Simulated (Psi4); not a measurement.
**Geometry relaxation of PO (part 1 of 2)**

PO (Phosphorus monoxide), multiplicity 2, SMILES O=[P], computed with MP2/6-311G**, UHF (Psi4 1.11).

The run did not end well. The geometry comes from this level: GFN2-xTB.

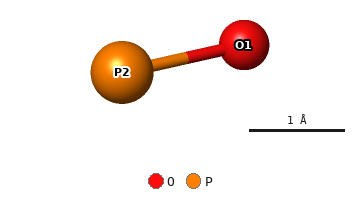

Fig. 1: The starting structure (ball-and-stick view, seen at a tilt; atoms are numbered from 1 in the order of the input).

What the run reported

- outcome: not converged
- hardware: 1 thread of Intel Xeon @ 2.90GHz (Ice Lake), 64 GiB of memory available, shared host
- wall time: 5.7 s
- peak memory: 0.62 GiB

What went wrong

The run did not converge: “Could not converge SCF iterations in 100 iterations.” Its last values are not results. The record of the run, not the program, notes: occupations held by overlap or a lasting level shift; may not be the lowest state.

Input file (job.dat)
```
memory 1.6 GB

molecule geom {
  0 2
  O
  P 1 1.45509
  symmetry c1
}

set basis 6-311G**
set reference uhf
set geom_maxiter 60
set freeze_core true
set mom_start 5
set maxiter 100

optimize("mp2")
```

Launched with:
```bash
psi4 -n 1 job.dat job.out
```

Output
```
Psi4 1.11 release

gradient() will perform analytic gradient computation.
    For method 'MP2', SCF Algorithm Type (re)set to DISK_DF.

   => Loading Basis Set <=

    Name: 6-311G**
    Role: ORBITAL
    Keyword: BASIS

         ---------------------------------------------------------
                                   SCF
                              UHF Reference
                        1 Threads,   1525 MiB Core
         ---------------------------------------------------------

  ==> Geometry <==

    Molecular point group: c1
    Full point group: C_inf_v

    Geometry (in Angstrom), charge = 0, multiplicity = 2:

       Center              X                  Y                   Z               Mass
    ------------   -----------------  -----------------  -----------------  -----------------
         O            0.000000000000     0.000000000000    -0.959567409422    15.994914619570
         P            0.000000000000     0.000000000000     0.495522590578    30.973761998420

  Running in c1 symmetry.

  Rotational constants: A = ************  B =      0.75483  C =      0.75483 [cm^-1]
  Rotational constants: A = ************  B =  22629.23788  C =  22629.23788 [MHz]
  Nuclear repulsion =   43.640781862565198

  Charge       = 0
  Multiplicity = 2
  Electrons    = 23
  Nalpha       = 12
  Nbeta        = 11

  ==> Algorithm <==

  SCF Algorithm Type is DISK_DF.
  DIIS enabled.
  MOM enabled.
  Fractional occupation disabled.
  Guess Type is SAD.
  Energy threshold   = 1.00e-10
  Density threshold  = 1.00e-10
  Integral threshold = 1.00e-12

  ==> Primary Basis <==

  Basis Set: 6-311G**
    Blend: 6-311G**
    Number of shells: 20
    Number of basis functions: 44
    Number of Cartesian functions: 46
    Spherical Harmonics?: true
    Max angular momentum: 2

   => Loading Basis Set <=

    Name: (6-311G** AUX)
    Role: JKFIT
    Keyword: DF_BASIS_SCF

  ==> Integral Setup <==

  ==> DiskDFJK: Density-Fitted J/K Matrices <==

    J tasked:                  Yes
    K tasked:                  Yes
    wK tasked:                  No
    Integrals threads:           1
    Memory [MiB]:             1144
    Algorithm:                Core
    Integral Cache:           SAVE
    Schwarz Cutoff:          1E-12
    Fitting Condition:       1E-10

   => Auxiliary Basis Set <=

  Basis Set: (6-311G** AUX)
    Blend: CC-PVTZ-JKFIT
    Number of shells: 62
    Number of basis functions: 200
    Number of Cartesian functions: 241
    Spherical Harmonics?: true
    Max angular momentum: 4

  Minimum eigenvalue in the overlap matrix is 2.5720616773E-02.
  Reciprocal condition number of the overlap matrix is 7.1765887294E-03.
    Using symmetric orthogonalization.

  ==> Pre-Iterations <==

  SCF Guess: Superposition of Atomic Densities via on-the-fly atomic UHF (no occupation information).

   -------------------------
    Irrep   Nso     Nmo
   -------------------------
     A         44      44
   -------------------------
    Total      44      44
   -------------------------

  ==> Iterations <==

                           Total Energy        Delta E     RMS |[F,P]|

   @DF-UHF iter SAD:  -414.85289093697480   -4.14853e+02   0.00000e+00
   @DF-UHF iter   1:  -415.49567993517707   -6.42789e-01   1.08599e-02 DIIS/ADIIS
   @DF-UHF iter   2:  -415.51011651851320   -1.44366e-02   1.02479e-02 DIIS/ADIIS
   @DF-UHF iter   3:  -415.58462044497423   -7.45039e-02   8.89223e-04 DIIS/ADIIS
   @DF-UHF iter   4:  -415.58554313942932   -9.22694e-04   2.96022e-04 DIIS/ADIIS
   @DF-UHF iter   5:  -415.58573826644522   -1.95127e-04   9.92019e-05 DIIS/MOM
   @DF-UHF iter   6:  -415.58577424112747   -3.59747e-05   3.26325e-05 DIIS/MOM
   @DF-UHF iter   7:  -415.58577958045100   -5.33932e-06   1.73687e-05 DIIS/MOM
   @DF-UHF iter   8:  -415.58578160347383   -2.02302e-06   1.23330e-05 DIIS/MOM
   @DF-UHF iter   9:  -415.58578307346744   -1.46999e-06   1.04645e-05 DIIS/MOM
   @DF-UHF iter  10:  -415.58578470616493   -1.63270e-06   9.19357e-06 DIIS/MOM
   @DF-UHF iter  11:  -415.58578667908785   -1.97292e-06   7.88655e-06 DIIS/MOM
   @DF-UHF iter  12:  -415.58578959830527   -2.91922e-06   5.66796e-06 DIIS/MOM
   @DF-UHF iter  13:  -415.58579148390527   -1.88560e-06   2.73101e-06 DIIS/MOM
   @DF-UHF iter  14:  -415.58579186172409   -3.77819e-07   5.97603e-07 DIIS/MOM
   @DF-UHF iter  15:  -415.58579187106187   -9.33778e-09   1.47674e-07 DIIS/MOM
   @DF-UHF iter  16:  -415.58579187118124   -1.19371e-10   3.81225e-08 DIIS/MOM
   @DF-UHF iter  17:  -415.58579187118795   -6.70752e-12   1.77546e-08 DIIS/MOM
   @DF-UHF iter  18:  -415.58579187118886   -9.09495e-13   3.06931e-09 DIIS/MOM
   @DF-UHF iter  19:  -415.58579187118903   -1.70530e-13   4.72800e-10 DIIS/MOM
   @DF-UHF iter  20:  -415.58579187118869    3.41061e-13   1.70162e-10 DIIS/MOM
   @DF-UHF iter  21:  -415.58579187118914   -4.54747e-13   4.55904e-11 DIIS/MOM
  Energy and wave function converged.

  ==> Post-Iterations <==

   @Spin Contamination Metric:   1.444438536E-02
   @S^2 Expected:                7.500000000E-01
   @S^2 Observed:                7.644443854E-01
   @S   Expected:                5.000000000E-01
   @S   Observed:                5.000000000E-01

    Orbital Energies [Eh]
    ---------------------

    Alpha Occupied:

       1A    -80.018697     2A    -20.580874     3A     -7.561044
       4A     -5.461625     5A     -5.451623     6A     -5.451537
       7A     -1.371211     8A     -0.762027     9A     -0.611804
      10A     -0.555028    11A     -0.522095    12A     -0.325130

    Alpha Virtual:

      13A      0.014124    14A      0.134302    15A      0.250495
      16A      0.272165    17A      0.361993    18A      0.552344
      19A      0.845193    20A      0.845973    21A      0.894451
      22A      0.932877    23A      0.968392    24A      1.089167
      25A      1.102828    26A      1.441501    27A      1.469791
      28A      1.675110    29A      1.683386    30A      1.736469
      31A      3.169164    32A      3.169250    33A      3.330545
      34A      3.340666    35A      3.846653    36A      5.312867
      37A      5.330010    38A      5.565406    39A      7.293235
      40A     14.650759    41A     14.655768    42A     14.907679
      43A     51.422796    44A    165.850745

    Beta Occupied:

       1A    -80.012253     2A    -20.569793     3A     -7.554292
       4A     -5.449458     5A     -5.447059     6A     -5.433247
       7A     -1.344803     8A     -0.706397     9A     -0.526686
      10A     -0.516190    11A     -0.502355

    Beta Virtual:

      12A      0.027264    13A      0.062440    14A      0.146747
      15A      0.280959    16A      0.308879    17A      0.375126
      18A      0.575111    19A      0.909826    20A      0.910746
      21A      0.935778    22A      0.968119    23A      0.972738
      24A      1.101165    25A      1.119110    26A      1.461169
      27A      1.476052    28A      1.692210    29A      1.727565
      30A      1.740635    31A      3.193776    32A      3.193856
      33A      3.340631    34A      3.362712    35A      3.858384
      36A      5.329651    37A      5.354638    38A      5.572012
      39A      7.303223    40A     14.659702    41A     14.675622
      42A     14.909647    43A     51.429488    44A    165.854491

    Final Occupation by Irrep:
              A
    DOCC [    11 ]
    SOCC [     1 ]
    NA   [    12 ]
    NB   [    11 ]

  @DF-UHF Final Energy:  -415.58579187118914

   => Energetics <=

    Nuclear Repulsion Energy =             43.6407818625651984
    One-Electron Energy =                -661.7179204866326927
    Two-Electron Energy =                 202.4913467528783144
    Total Energy =                       -415.5857918711892012

  UHF NO Occupations:
  HONO-2 :   10  A 1.9976841
  HONO-1 :   11  A 1.9965350
  HONO-0 :   12  A 1.0000000
  LUNO+0 :   13  A 0.0034650
  LUNO+1 :   14  A 0.0023159
  LUNO+2 :   15  A 0.0013295
  LUNO+3 :   16  A 0.0001073

Computation Completed

Properties will be evaluated at   0.000000,   0.000000,   0.000000 [a0]

Properties computed using the SCF density matrix

 Multipole Moments:

 ------------------------------------------------------------------------------------
     Multipole            Electronic (a.u.)      Nuclear  (a.u.)        Total (a.u.)
 ------------------------------------------------------------------------------------

 L = 1.  Multiply by 2.5417464519 to convert [e a0] to [Debye]
 Dipole X            :          0.0000000            0.0000000            0.0000000
 Dipole Y            :         -0.0000000            0.0000000           -0.0000000
 Dipole Z            :          1.5422820           -0.4605270            1.0817549
 Magnitude           :                                                    1.0817549

 ------------------------------------------------------------------------------------

	total time  =          1 seconds =       0.02 minutes
  Constructing Basis Sets for DFOCC...

   => Loading Basis Set <=

    Name: (6-311G** AUX)
    Role: JKFIT
    Keyword: DF_BASIS_SCF

   => Loading Basis Set <=

    Name: (6-311G** AUX)
    Role: RIFIT
    Keyword: DF_BASIS_CC

  Module DFOCC Options:
  ----------------------------------------------------------------------------
  ACTIVE                        => (empty)
  BASIS_RELATIVISTIC            => (empty)
  BENCH                         => (empty)
  CC_DIIS_MAX_VECS              => (empty)
  CC_DIIS_MIN_VECS              => (empty)
  CC_LAMBDA                     => (empty)
  CC_MAXITER                    => (empty)
  CC_TYPE                       => (empty)
  CHOLESKY                      => (empty)
  CHOLESKY_TOLERANCE            => (empty)
  CI_TYPE                       => (empty)
  COMPUT_S2                     => (empty)
  CUBEPROP_BASIS_FUNCTIONS      => (empty)
  CUBEPROP_FILEPATH             => (empty)
  CUBEPROP_ISOCONTOUR_THRESHOLD => (empty)
  CUBEPROP_ORBITALS             => (empty)
  CUBEPROP_TASKS                => (empty)
  CUBIC_BASIS_TOLERANCE         => (empty)
  CUBIC_BLOCK_MAX_POINTS        => (empty)
  CUBIC_GRID_OVERAGE            => (empty)
  CUBIC_GRID_SPACING            => (empty)
  CUTOFF                        => (empty)
  DDX                           => (empty)
  DEBUG                         => (empty)
  DERTYPE                       => FIRST           !
  DF_BASIS_CC                   => (empty)
  DIE_IF_NOT_CONVERGED          => (empty)
  DKH_ORDER                     => (empty)
  DOCC                          => (empty)
  DO_DIIS                       => (empty)
  DO_LEVEL_SHIFT                => (empty)
  DO_SCS                        => FALSE           !
  DO_SOS                        => FALSE           !
  E3_SCALE                      => (empty)
  EKT_IP                        => (empty)
  EXTERNAL_POTENTIAL_SYMMETRY   => (empty)
  E_CONVERGENCE                 => 1e-08           !
  FREEZE_CORE                   => TRUE            !
  FREEZE_CORE_POLICY            => (empty)
  FROZEN_DOCC                   => (empty)
  FROZEN_UOCC                   => (empty)
  HESS_TYPE                     => (empty)
  INTEGRAL_CUTOFF               => (empty)
  INTEGRAL_PACKAGE              => (empty)
  LEVEL_SHIFT                   => (empty)
  LINEQ_SOLVER                  => (empty)
  LITERAL_CFOUR                 => (empty)
  LS_THC_BASIS_TOLERANCE        => (empty)
  LS_THC_DF                     => (empty)
  LS_THC_PRUNING_SCHEME         => (empty)
  LS_THC_RADIAL_POINTS          => (empty)
  LS_THC_SPHERICAL_POINTS       => (empty)
  LS_THC_S_EPSILON              => (empty)
  LS_THC_WEIGHTS_TOLERANCE      => (empty)
  MAT_NUM_COLUMN_PRINT          => (empty)
  MAX_MOGRAD_CONVERGENCE        => (empty)
  MAX_RADIAL_MOMENT             => (empty)
  MBIS_D_CONVERGENCE            => (empty)
  MBIS_MAXITER                  => (empty)
  MBIS_PRUNING_SCHEME           => (empty)
  MBIS_RADIAL_POINTS            => (empty)
  MBIS_SPHERICAL_POINTS         => (empty)
  MOLDEN_WITH_VIRTUAL           => (empty)
  MOLDEN_WRITE                  => (empty)
  MO_DIIS_NUM_VECS              => (empty)
  MO_MAXITER                    => (empty)
  MO_STEP_MAX                   => (empty)
  MP2_AMP_TYPE                  => (empty)
  MP2_OS_SCALE                  => (empty)
  MP2_SOS_SCALE                 => (empty)
  MP2_SOS_SCALE2                => (empty)
  MP2_SS_SCALE                  => (empty)
  MP2_TYPE                      => (empty)
  MP_TYPE                       => (empty)
  NAT_ORBS                      => FALSE           !
  NUM_FROZEN_DOCC               => (empty)
  NUM_FROZEN_UOCC               => (empty)
  NUM_GPUS                      => (empty)
  OCC_ORBS_PRINT                => (empty)
  OEPROP                        => (empty)
  OO_SCALE                      => (empty)
  OPT_METHOD                    => (empty)
  ORBITAL_OPTIMIZER_PACKAGE     => (empty)
  ORB_OPT                       => FALSE           !
  ORB_RESP_SOLVER               => (empty)
  ORTH_TYPE                     => (empty)
  PARENT_SYMMETRY               => (empty)
  PCG_BETA_TYPE                 => (empty)
  PCG_CONVERGENCE               => (empty)
  PCG_MAXITER                   => (empty)
  PCM                           => (empty)
  PE                            => (empty)
  PPL_TYPE                      => (empty)
```
